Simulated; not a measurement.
Run report: TaAl2N3, geometry relaxation (part 1 of 2)

- system: TaAl2N3 (6 atoms in the cell)
- method: DFT PBE, scalar-relativistic, plane waves, PAW, no spin polarisation

The structure was made by a generator, so it may or may not be a known phase.

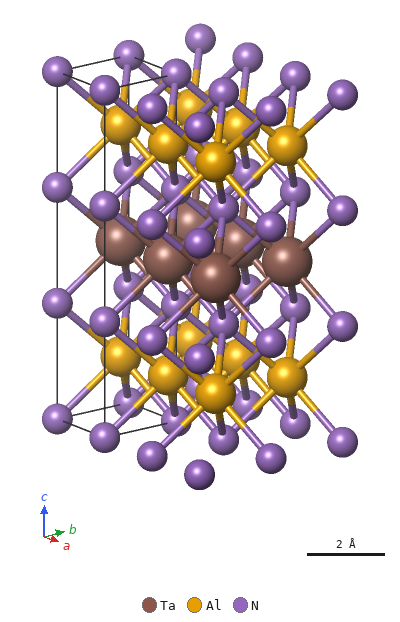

**Figure 1.** The starting structure (ball-and-stick view of the cell of the calculation, repeated 3 × 2 × 1, seen slightly off an axis).

**Input**
```yaml
crystal:
  lattice:
    - [3.1389867, 0.0, 0.0]
    - [-1.56949335, 2.71844222, 0.0]
    - [0.0, 0.0, 9.24067238]
  atoms:
    - { symbol: Ta, position: [0.33333333, 0.66666667, 0.5] }
    - { symbol: Al, position: [0.33333333, 0.66666667, 0.16666667] }
    - { symbol: Al, position: [0.33333333, 0.66666667, 0.83333333] }
    - { symbol: "N", position: [0.0, 0.0, 0.0] }
    - { symbol: "N", position: [0.0, 0.0, 0.33333333] }
    - { symbol: "N", position: [0.0, 0.0, 0.66666667] }
basis:
  ecutwfc: 420
kpoints:
  mp_grid: { grid: [6, 6, 2] }
hamiltonian:
  xc: pbe
scf:
  occupations: { method: gaussian, width: 0.1 }
  lower_state_search: "off"
output:
  forces: true
  stress: true
  eigenvalues: true
relax:
  adjacent_minimum: "off"
  f_tol: 0.04
  max_steps: 70
  cell: { stress_tol: 0.4 }
```

Hardware: 1 thread of Arm Neoverse V1, 24 GiB of memory available, shared host.

Command:
```bash
dft run input.yaml --threads 1 --pin off --max-ram 2560MiB --backend cpu --events-out ev --progress --plain --runs-dir out
```

**Log**
```
Engine: dft, aarch64-unknown-linux-gnu
Pseudopotentials: kind: paw
Pseudopotential: Ta, paw, valence charge 13, recommended cutoff 420 eV (normal), Ta.paw
Pseudopotential: Al, paw, valence charge 3, recommended cutoff 420 eV (normal), Al.paw
Pseudopotential: N, paw, valence charge 5, recommended cutoff 420 eV (normal), N.paw
Functional definition: PBE
  parameter kappa = 0.804
  parameter beta = 0.06672455060314922
  exchange = pbe_x(kappa = kappa, mu = beta*pi^2/3)
  correlation = pbe_c(beta = beta)
Crystal: 6 atoms, lattice volume = 78.852 Å³
Basis set: ecut = 420 eV, 1531 PW (Γ), exchange–correlation on 48×48×128 points (8 copies of the dense FFT grid, shifted against one another)
Bands: 23, of which v1, the nominal top of the filled ones, is band 17 counted from 1 (16 counted from 0)
Symmetry: 12 space group operations
Space group: P-6m2 (ITA 187), of the structure as read, at distance tolerance 4.3e-5 Å
k-points: 14 of 72 (time reversal used)
Non-local potential: Ta, projectors of the file, l = 0: 3, l = 1: 2, l = 2: 2, l = 3: 1
Non-local potential: Al, projectors of the file, l = 0: 2, l = 1: 2, l = 2: 1
Non-local potential: N, projectors of the file, l = 0: 2, l = 1: 2, l = 2: 1
PAW form: soft (Blöchl's): semilocal exchange-correlation on the pseudo side does not see the compensation charge
PAW one-centre angular grid: Ta, 590 points (default); XC on 64 Gauss nodes
PAW one-centre angular grid: Al, 110 points (default); XC on 64 Gauss nodes
PAW one-centre angular grid: N, 110 points (default); XC on 64 Gauss nodes
Initial density: superposition of atomic densities (neutral atoms: chi_scale 0, normalization atom), corrected by the library's trained network
Initial wavefunctions: pseudopotential atomic-orbital guess
Functional: x = pbe(κ = 0.804, μ = 0.2195149727645171), c = pbe(β = 0.06672455060314922)
SCF iter   1: F=—  HF=-12160.143167 eV  |F-HF|=—  |Δ(HF+E_count)|=         —  Δρ=8.59e-3  dr2=3.31e-1  ethr=1.77e-3  ⟨swp⟩=5.8  Hψ=1599  notcnv=0
preconditioner: auto → none  [insulator: Δε(μ)=0.176 eV  Ē_g=8.648 eV  σ=0.100 eV  W_gap=0.76  n_scr=12 (ndim 8)  ℏωp=21.3 eV  f_vac=0.000  D(μ)=0.37/eV (n_scr^D=2)  ε∞_Penn≈7.1]
SCF iter   2: F=—  HF=-12160.110353 eV  |F-HF|=—  |Δ(HF+E_count)|=   3.28e-2  Δρ=3.38e-3  dr2=2.42e-2  ethr=9.74e-4  ⟨swp⟩=1.8  Hψ=459  notcnv=0  defer=5
SCF iter   3: F=—  HF=-12160.107714 eV  |F-HF|=—  |Δ(HF+E_count)|=   2.64e-3  Δρ=1.71e-3  dr2=1.48e-3  ethr=7.12e-5  ⟨swp⟩=2.2  Hψ=414  notcnv=0  defer=5
SCF iter   4: F=—  HF=-12160.108057 eV  |F-HF|=—  |Δ(HF+E_count)|=   3.43e-4  Δρ=2.65e-4  dr2=5.71e-5  ethr=4.34e-6  ⟨swp⟩=2.4  Hψ=454  notcnv=0  defer=5
SCF iter   5: F=—  HF=-12160.108044 eV  |F-HF|=—  |Δ(HF+E_count)|=   1.34e-5  Δρ=5.53e-5  dr2=1.16e-6  ethr=1.68e-7  ⟨swp⟩=2.3  Hψ=477  notcnv=0  defer=3
SCF iter   6: F=—  HF=-12160.108045 eV  |F-HF|=—  |Δ(HF+E_count)|=   1.21e-6  Δρ=1.02e-5  dr2=2.20e-7  ethr=2.94e-10  ⟨swp⟩=9.1  Hψ=1564  notcnv=0
SCF iter   7: F=-12160.108045 eV  HF=-12160.108045 eV  |F-HF|=1.18e-9  |Δ(HF+E_count)|=   1.43e-8  Δρ=2.12e-6  dr2=3.44e-9  ethr=2.94e-10  ⟨swp⟩=4.0  Hψ=918  notcnv=0
SCF 1 converged in 7 iterations: F = -12160.108045 eV  dr2 = 3.44e-9
  greatest PAW one-centre occupation: 0.999 electrons in one spin orbital (limit 2), on the Ta atom at site 0 (counted from 0), in its partial waves of l = 0
relax step   1: F+E_penalty+E_count = -12160.10804508 eV  Δ(F+E_penalty+E_count) = +0.000e0 eV  max|allowed force component| = 6.038e-1 eV/Å  Δτ_max = 0.0000 Å  P = -38.891 GPa  Ω = 78.852 Å³  (7 SCF iters, dr2 threshold 1.00e-7 eV, accepted)
Crystal: 6 atoms, lattice volume = 71.848 Å³
Basis set: ecut = 420 eV, 1385 PW (Γ), exchange–correlation on 48×48×128 points (8 copies of the dense FFT grid, shifted against one another)
Initial density: handed on by an earlier stage of this run
Initial wavefunctions: those handed on with the density
iter 1 solved again at ethr=1.90e-3 eV; its pass at ethr=3.10e-3 eV (dr2=6.45e-1 eV) is discarded
SCF iter   1: F=—  HF=-12162.050914 eV  |F-HF|=—  |Δ(HF+E_count)|=         —  Δρ=1.43e-2  dr2=6.44e-1  ethr=1.90e-3  ⟨swp⟩=1.1  Hψ=1893  notcnv=0
preconditioner: auto → none  [insulator: Δε(μ)=0.205 eV  Ē_g=9.468 eV  σ=0.100 eV  W_gap=0.84  n_scr=12 (ndim 8)  ℏωp=22.3 eV  f_vac=0.000  D(μ)=0.19/eV (n_scr^D=0)  ε∞_Penn≈6.6]
SCF iter   2: F=—  HF=-12161.951437 eV  |F-HF|=—  |Δ(HF+E_count)|=   9.95e-2  Δρ=3.96e-3  dr2=1.87e-2  ethr=1.90e-3  ⟨swp⟩=2.2  Hψ=505  notcnv=0
SCF iter   3: F=—  HF=-12161.947880 eV  |F-HF|=—  |Δ(HF+E_count)|=   3.56e-3  Δρ=1.76e-3  dr2=3.62e-3  ethr=5.49e-5  ⟨swp⟩=2.4  Hψ=558  notcnv=0  defer=1
SCF iter   4: F=—  HF=-12161.947532 eV  |F-HF|=—  |Δ(HF+E_count)|=   3.48e-4  Δρ=6.21e-4  dr2=2.58e-4  ethr=1.06e-5  ⟨swp⟩=1.2  Hψ=307  notcnv=0  defer=1
SCF iter   5: F=—  HF=-12161.947495 eV  |F-HF|=—  |Δ(HF+E_count)|=   3.79e-5  Δρ=1.73e-4  dr2=5.00e-5  ethr=7.58e-7  ⟨swp⟩=2.4  Hψ=446  notcnv=0  defer=1
SCF iter   6: F=-12161.947490 eV  HF=-12161.947490 eV  |F-HF|=7.43e-9  |Δ(HF+E_count)|=   4.37e-6  Δρ=2.56e-5  dr2=3.17e-7  ethr=1.76e-9  ⟨swp⟩=7.6  Hψ=1589  notcnv=0
SCF 2 converged in 6 iterations: F = -12161.947490 eV  dr2 = 3.17e-7
relax step   2: F+E_penalty+E_count = -12161.94749023 eV  Δ(F+E_penalty+E_count) = -1.839e0 eV  max|allowed force component| = 4.352e-1 eV/Å  Δτ_max = 0.0157 Å  P = -31.776 GPa  Ω = 71.848 Å³  energy of the carried Pulay correction = +1.771e-2 eV  (6 SCF iters, dr2 threshold 6.00e-7 eV, accepted)
Crystal: 6 atoms, lattice volume = 64.432 Å³
Basis set: ecut = 420 eV, 1239 PW (Γ), exchange–correlation on 48×48×128 points (8 copies of the dense FFT grid, shifted against one another)
iter 1 solved again at ethr=1.98e-3 eV; its pass at ethr=3.10e-3 eV (dr2=6.75e-1 eV) is discarded
SCF iter   1: F=—  HF=-12163.449168 eV  |F-HF|=—  |Δ(HF+E_count)|=         —  Δρ=1.79e-2  dr2=6.73e-1  ethr=1.98e-3  ⟨swp⟩=1.1  Hψ=1939  notcnv=0
preconditioner: auto → none  [insulator: Δε(μ)=0.370 eV  Ē_g=10.397 eV  σ=0.100 eV  W_gap=0.99  n_scr=12 (ndim 8)  ℏωp=23.6 eV  f_vac=0.000  D(μ)=0.02/eV (n_scr^D=0)  ε∞_Penn≈6.1]
SCF iter   2: F=—  HF=-12163.318822 eV  |F-HF|=—  |Δ(HF+E_count)|=   1.30e-1  Δρ=5.12e-3  dr2=1.73e-2  ethr=1.98e-3  ⟨swp⟩=2.4  Hψ=599  notcnv=0  defer=2
SCF iter   3: F=—  HF=-12163.314315 eV  |F-HF|=—  |Δ(HF+E_count)|=   4.51e-3  Δρ=2.29e-3  dr2=3.37e-3  ethr=5.08e-5  ⟨swp⟩=2.6  Hψ=565  notcnv=0  defer=4
SCF iter   4: F=—  HF=-12163.313819 eV  |F-HF|=—  |Δ(HF+E_count)|=   4.96e-4  Δρ=7.35e-4  dr2=3.66e-4  ethr=9.92e-6  ⟨swp⟩=1.8  Hψ=335  notcnv=0  defer=4
SCF iter   5: F=—  HF=-12163.313777 eV  |F-HF|=—  |Δ(HF+E_count)|=   4.23e-5  Δρ=1.91e-4  dr2=5.14e-5  ethr=1.08e-6  ⟨swp⟩=2.6  Hψ=486  notcnv=0  defer=5
SCF iter   6: F=-12163.313770 eV  HF=-12163.313770 eV  |F-HF|=2.20e-7  |Δ(HF+E_count)|=   6.73e-6  Δρ=2.74e-5  dr2=5.40e-7  ethr=1.76e-9  ⟨swp⟩=8.3  Hψ=1706  notcnv=0
SCF 3 converged in 6 iterations: F = -12163.313770 eV  dr2 = 5.40e-7
relax step   3: F+E_penalty+E_count = -12163.31376981 eV  Δ(F+E_penalty+E_count) = -1.366e0 eV  max|allowed force component| = 8.303e-1 eV/Å  Δτ_max = 0.0358 Å  P = -17.879 GPa  Ω = 64.432 Å³  energy of the carried Pulay correction = +3.835e-2 eV  (6 SCF iters, dr2 threshold 6.00e-7 eV, accepted)
Crystal: 6 atoms, lattice volume = 55.297 Å³
Basis set: ecut = 420 eV, 1107 PW (Γ), exchange–correlation on 48×48×128 points (8 copies of the dense FFT grid, shifted against one another)
iter 1 solved again at ethr=1.87e-3 eV; its pass at ethr=3.10e-3 eV (dr2=6.35e-1 eV) is discarded
SCF iter   1: F=—  HF=-12163.805248 eV  |F-HF|=—  |Δ(HF+E_count)|=         —  Δρ=2.71e-2  dr2=6.36e-1  ethr=1.87e-3  ⟨swp⟩=1.1  Hψ=2047  notcnv=0
preconditioner: auto → none  [insulator: Δε(μ)=0.994 eV  Ē_g=11.487 eV  σ=0.100 eV  W_gap=1.00  n_scr=6 (ndim 8)  ℏωp=25.5 eV  f_vac=0.000  D(μ)=0.00/eV (n_scr^D=0)  ε∞_Penn≈5.9]
SCF iter   2: F=—  HF=-12163.627077 eV  |F-HF|=—  |Δ(HF+E_count)|=   1.78e-1  Δρ=8.21e-3  dr2=2.70e-2  ethr=1.87e-3  ⟨swp⟩=2.2  Hψ=616  notcnv=0  defer=2
SCF iter   3: F=—  HF=-12163.619716 eV  |F-HF|=—  |Δ(HF+E_count)|=   7.36e-3  Δρ=3.54e-3  dr2=4.15e-3  ethr=7.95e-5  ⟨swp⟩=2.7  Hψ=589  notcnv=0  defer=3
SCF iter   4: F=—  HF=-12163.619034 eV  |F-HF|=—  |Δ(HF+E_count)|=   6.82e-4  Δρ=4.67e-4  dr2=1.09e-4  ethr=1.22e-5  ⟨swp⟩=2.6  Hψ=488  notcnv=0  defer=3
SCF iter   5: F=—  HF=-12163.619036 eV  |F-HF|=—  |Δ(HF+E_count)|=   1.23e-6  Δρ=7.82e-5  dr2=2.16e-6  ethr=3.20e-7  ⟨swp⟩=2.2  Hψ=415  notcnv=0  defer=3
SCF iter   6: F=-12163.619036 eV  HF=-12163.619036 eV  |F-HF|=1.35e-8  |Δ(HF+E_count)|=   1.61e-7  Δρ=1.77e-5  dr2=8.91e-8  ethr=1.76e-9  ⟨swp⟩=8.9  Hψ=1514  notcnv=0
SCF 4 converged in 6 iterations: F = -12163.619036 eV  dr2 = 8.91e-8
relax step   4: F+E_penalty+E_count = -12163.61903584 eV  Δ(F+E_penalty+E_count) = -3.053e-1 eV  max|allowed force component| = 6.910e-1 eV/Å  Δτ_max = 0.1459 Å  P = +15.202 GPa  Ω = 55.297 Å³  energy of the carried Pulay correction = +6.693e-2 eV  (6 SCF iters, dr2 threshold 6.00e-7 eV, accepted)
Crystal: 6 atoms, lattice volume = 58.537 Å³
Basis set: ecut = 420 eV, 1143 PW (Γ), exchange–correlation on 48×48×128 points (8 copies of the dense FFT grid, shifted against one another)
iter 1 solved again at ethr=3.15e-4 eV; its pass at ethr=3.10e-3 eV (dr2=1.07e-1 eV) is discarded
SCF iter   1: F=—  HF=-12163.808045 eV  |F-HF|=—  |Δ(HF+E_count)|=         —  Δρ=1.09e-2  dr2=1.07e-1  ethr=3.15e-4  ⟨swp⟩=1.0  Hψ=2067  notcnv=0
preconditioner: auto → none  [insulator: Δε(μ)=0.124 eV  Ē_g=11.111 eV  σ=0.100 eV  W_gap=0.62  n_scr=6 (ndim 8)  ℏωp=24.7 eV  f_vac=0.000  D(μ)=0.53/eV (n_scr^D=2)  ε∞_Penn≈6.0]
SCF iter   2: F=—  HF=-12163.782018 eV  |F-HF|=—  |Δ(HF+E_count)|=   2.60e-2  Δρ=2.68e-3  dr2=3.13e-3  ethr=3.15e-4  ⟨swp⟩=2.0  Hψ=538  notcnv=0
SCF iter   3: F=—  HF=-12163.781190 eV  |F-HF|=—  |Δ(HF+E_count)|=   8.27e-4  Δρ=1.16e-3  dr2=5.15e-4  ethr=9.20e-6  ⟨swp⟩=2.5  Hψ=485  notcnv=0
SCF iter   4: F=—  HF=-12163.781119 eV  |F-HF|=—  |Δ(HF+E_count)|=   7.16e-5  Δρ=1.80e-4  dr2=9.31e-6  ethr=1.52e-6  ⟨swp⟩=2.2  Hψ=504  notcnv=0
iter 5 did not close the SCF: its close was put off for the readings that it lacked (scf_convergence_deferred on its scf_iter line)
SCF iter   5: F=-12163.781121 eV  HF=-12163.781121 eV  |F-HF|=2.27e-8  |Δ(HF+E_count)|=   2.34e-6  Δρ=2.11e-5  dr2=1.13e-7  ethr=2.74e-8  ⟨swp⟩=2.2  Hψ=539  notcnv=0
SCF iter   6: F=-12163.781121 eV  HF=-12163.781121 eV  |F-HF|=1.88e-9  |Δ(HF+E_count)|=   5.09e-8  Δρ=3.51e-6  dr2=5.20e-9  ethr=3.31e-10  ⟨swp⟩=2.6  Hψ=1157  notcnv=0
SCF 5 converged in 6 iterations: F = -12163.781121 eV  dr2 = 5.20e-9
relax step   5: F+E_penalty+E_count = -12163.78112114 eV  Δ(F+E_penalty+E_count) = -1.621e-1 eV  max|allowed force component| = 7.103e-2 eV/Å  Δτ_max = 0.0470 Å  P = +0.017 GPa  Ω = 58.537 Å³  energy of the carried Pulay correction = +5.636e-2 eV  (6 SCF iters, dr2 threshold 6.00e-7 eV, accepted)
Crystal: 6 atoms, lattice volume = 58.526 Å³
Basis set: ecut = 420 eV, 1131 PW (Γ), exchange–correlation on 48×48×128 points (8 copies of the dense FFT grid, shifted against one another)
iter 1 solved again at ethr=5.40e-7 eV; its pass at ethr=3.10e-3 eV (dr2=1.84e-4 eV) is discarded
SCF iter   1: F=—  HF=-12163.781404 eV  |F-HF|=—  |Δ(HF+E_count)|=         —  Δρ=5.18e-4  dr2=1.85e-4  ethr=5.40e-7  ⟨swp⟩=2.0  Hψ=1806  notcnv=0
preconditioner: auto → none  [insulator: Δε(μ)=0.314 eV  Ē_g=11.120 eV  σ=0.100 eV  W_gap=0.97  n_scr=6 (ndim 8)  ℏωp=24.7 eV  f_vac=0.000  D(μ)=0.06/eV (n_scr^D=0)  ε∞_Penn≈6.0]
SCF iter   2: F=—  HF=-12163.781359 eV  |F-HF|=—  |Δ(HF+E_count)|=   4.54e-5  Δρ=2.37e-4  dr2=2.29e-5  ethr=5.40e-7  ⟨swp⟩=2.4  Hψ=481  notcnv=0
SCF iter   3: F=—  HF=-12163.781354 eV  |F-HF|=—  |Δ(HF+E_count)|=   4.86e-6  Δρ=5.69e-5  dr2=1.11e-6  ethr=6.73e-8  ⟨swp⟩=2.1  Hψ=445  notcnv=0
iter 4 did not close the SCF: its close was put off for the readings that it lacked (scf_convergence_deferred on its scf_iter line)
SCF iter   4: F=-12163.781354 eV  HF=-12163.781354 eV  |F-HF|=3.75e-8  |Δ(HF+E_count)|=   5.39e-8  Δρ=1.50e-5  dr2=9.12e-8  ethr=3.26e-9  ⟨swp⟩=2.0  Hψ=467  notcnv=0
iter 5 did not close the SCF: its close was put off for the readings that it lacked (scf_convergence_deferred on its scf_iter line)
SCF iter   5: F=-12163.781354 eV  HF=-12163.781354 eV  |F-HF|=2.12e-9  |Δ(HF+E_count)|=   2.80e-9  Δρ=3.56e-6  dr2=4.61e-9  ethr=2.68e-10  ⟨swp⟩=2.2  Hψ=442  notcnv=0
SCF iter   6: F=-12163.781354 eV  HF=-12163.781354 eV  |F-HF|=3.27e-11  |Δ(HF+E_count)|=  3.93e-10  Δρ=5.82e-7  dr2=6.65e-11  ethr=1.36e-11  ⟨swp⟩=1.0  Hψ=854  notcnv=0
SCF 6 converged in 6 iterations: F = -12163.781354 eV  dr2 = 6.65e-11
relax step   6: F+E_penalty+E_count = -12163.78135388 eV  Δ(F+E_penalty+E_count) = -2.327e-4 eV  max|allowed force component| = 4.858e-2 eV/Å  Δτ_max = 0.0039 Å  P = +0.037 GPa  Ω = 58.526 Å³  energy of the carried Pulay correction = +5.639e-2 eV  (6 SCF iters, dr2 threshold 6.00e-7 eV, accepted)
Crystal: 6 atoms, lattice volume = 58.540 Å³
iter 1 solved again at ethr=1.08e-7 eV; its pass at ethr=3.10e-3 eV (dr2=3.66e-5 eV) is discarded
SCF iter   1: F=—  HF=-12163.781564 eV  |F-HF|=—  |Δ(HF+E_count)|=         —  Δρ=2.21e-4  dr2=3.80e-5  ethr=1.08e-7  ⟨swp⟩=2.0  Hψ=1822  notcnv=0
preconditioner: auto → none  [insulator: Δε(μ)=0.326 eV  Ē_g=11.120 eV  σ=0.100 eV  W_gap=0.98  n_scr=6 (ndim 8)  ℏωp=24.7 eV  f_vac=0.000  D(μ)=0.05/eV (n_scr^D=0)  ε∞_Penn≈6.0]
SCF iter   2: F=—  HF=-12163.781560 eV  |F-HF|=—  |Δ(HF+E_count)|=   4.79e-6  Δρ=1.01e-4  dr2=4.22e-6  ethr=1.08e-7  ⟨swp⟩=2.2  Hψ=467  notcnv=0
iter 3 did not close the SCF: its close was put off for the readings that it lacked (scf_convergence_deferred on its scf_iter line)
SCF iter   3: F=-12163.781559 eV  HF=-12163.781559 eV  |F-HF|=1.20e-7  |Δ(HF+E_count)|=   8.74e-7  Δρ=2.35e-5  dr2=2.21e-7  ethr=1.24e-8  ⟨swp⟩=2.2  Hψ=472  notcnv=0
iter 4 did not close the SCF: its close was put off for the readings that it lacked (scf_convergence_deferred on its scf_iter line)
SCF iter   4: F=-12163.781559 eV  HF=-12163.781559 eV  |F-HF|=3.61e-9  |Δ(HF+E_count)|=   1.62e-8  Δρ=6.95e-6  dr2=1.50e-8  ethr=6.49e-10  ⟨swp⟩=2.0  Hψ=458  notcnv=0
iter 5 did not close the SCF: its close was put off for the readings that it lacked (scf_convergence_deferred on its scf_iter line)
SCF iter   5: F=-12163.781559 eV  HF=-12163.781559 eV  |F-HF|=1.27e-10  |Δ(HF+E_count)|=   1.75e-9  Δρ=1.38e-6  dr2=5.13e-10  ethr=4.42e-11  ⟨swp⟩=2.5  Hψ=467  notcnv=0
SCF iter   6: F=-12163.781559 eV  HF=-12163.781559 eV  |F-HF|=9.09e-12  |Δ(HF+E_count)|=  1.64e-11  Δρ=2.28e-7  dr2=1.14e-11  ethr=1.51e-12  ⟨swp⟩=1.0  Hψ=863  notcnv=0
SCF 7 converged in 6 iterations: F = -12163.781559 eV  dr2 = 1.14e-11
relax step   7: F+E_penalty+E_count = -12163.78155876 eV  Δ(F+E_penalty+E_count) = -2.049e-4 eV  max|allowed force component| = 2.681e-3 eV/Å  Δτ_max = 0.0014 Å  P = +0.014 GPa  Ω = 58.540 Å³  energy of the carried Pulay correction = +5.635e-2 eV  (6 SCF iters, dr2 threshold 6.00e-7 eV, accepted)
Basis set: ecut = 420 eV, 1143 PW (Γ), exchange–correlation on 40×40×108 points (8 copies of the dense FFT grid, shifted against one another)
Initial wavefunctions: pseudopotential atomic-orbital guess (no wavefunctions were taken with the density)
iter 1 solved again at ethr=1.47e-7 eV; its pass at ethr=3.10e-3 eV (dr2=5.00e-5 eV) is discarded
SCF iter   1: F=—  HF=-12163.767921 eV  |F-HF|=—  |Δ(HF+E_count)|=         —  Δρ=6.23e-4  dr2=2.86e-5  ethr=1.47e-7  ⟨swp⟩=3.0  Hψ=2413  notcnv=0
preconditioner: auto → none  [insulator: Δε(μ)=0.323 eV  Ē_g=11.121 eV  σ=0.100 eV  W_gap=0.98  n_scr=6 (ndim 8)  ℏωp=24.7 eV  f_vac=0.000  D(μ)=0.05/eV (n_scr^D=0)  ε∞_Penn≈6.0]
SCF iter   2: F=—  HF=-12163.767928 eV  |F-HF|=—  |Δ(HF+E_count)|=   6.82e-6  Δρ=3.00e-4  dr2=5.67e-6  ethr=8.41e-8  ⟨swp⟩=2.0  Hψ=484  notcnv=0
SCF iter   3: F=—  HF=-12163.767953 eV  |F-HF|=—  |Δ(HF+E_count)|=   2.59e-5  Δρ=4.60e-5  dr2=6.12e-7  ethr=1.67e-8  ⟨swp⟩=2.0  Hψ=497  notcnv=0
SCF iter   4: F=—  HF=-12163.767956 eV  |F-HF|=—  |Δ(HF+E_count)|=   2.52e-6  Δρ=8.62e-6  dr2=2.67e-8  ethr=1.80e-9  ⟨swp⟩=2.0  Hψ=492  notcnv=0
iter 5 did not close the SCF: its close was put off for the readings that it lacked (scf_convergence_deferred on its scf_iter line)
SCF iter   5: F=-12163.767956 eV  HF=-12163.767956 eV  |F-HF|=8.42e-10  |Δ(HF+E_count)|=   1.37e-8  Δρ=2.06e-6  dr2=7.05e-10  ethr=7.86e-11  ⟨swp⟩=2.0  Hψ=456  notcnv=0
SCF iter   6: F=-12163.767956 eV  HF=-12163.767956 eV  |F-HF|=1.82e-12  |Δ(HF+E_count)|=  9.42e-10  Δρ=2.71e-7  dr2=2.45e-11  ethr=2.07e-12  ⟨swp⟩=2.0  Hψ=960  notcnv=0
SCF 8 converged in 6 iterations: F = -12163.767956 eV  dr2 = 2.45e-11
relax step   8: F+E_penalty+E_count = -12163.76795601 eV  Δ(F+E_penalty+E_count) = +1.360e-2 eV  max|allowed force component| = 2.957e-3 eV/Å  Δτ_max = 0.0000 Å  P = -0.494 GPa  Ω = 58.540 Å³  stress off target by 5.06e-1 GPa  SCF on the basis re-selected at this cell (its energy is not comparable with the rows above)  (6 SCF iters)
basis re-selected at this cell: Δ(F+E_penalty+E_count) = +1.360e-2 eV, ΔP = -0.508 GPa vs the last step (what re-selecting the basis moved, of the pressure what is left beyond the Pulay correction that the steps carried, after the strain that the cell walked since its last selection, with what the two solves' SCF thresholds leave and, on support functions, any second-order correction that the steps lacked; it is no measure of the basis error at this ecutwfc). The dense FFT grid was sized anew with the basis: this SCF ran on 20×20×54 points, the steps before it on 24×24×64, so part of this shift can come from that change (see relax.cell in the input reference). This SCF's stress stands 5.06e-1 GPa from its target on what of the cell is left free (relax.cell.stress_tol is 4.00e-1 GPa) and its largest allowed force component is 2.96e-3 eV/Å (relax.f_tol is 4.00e-2 eV/Å): not within both, so this SCF does not close the relaxation
```

Cost: the PBE cell relaxation behind this (6 atoms in its input) took 30 s (wall time) on one thread of Arm Neoverse V1. The machine was shared, so the time is rough. The program was a development build.
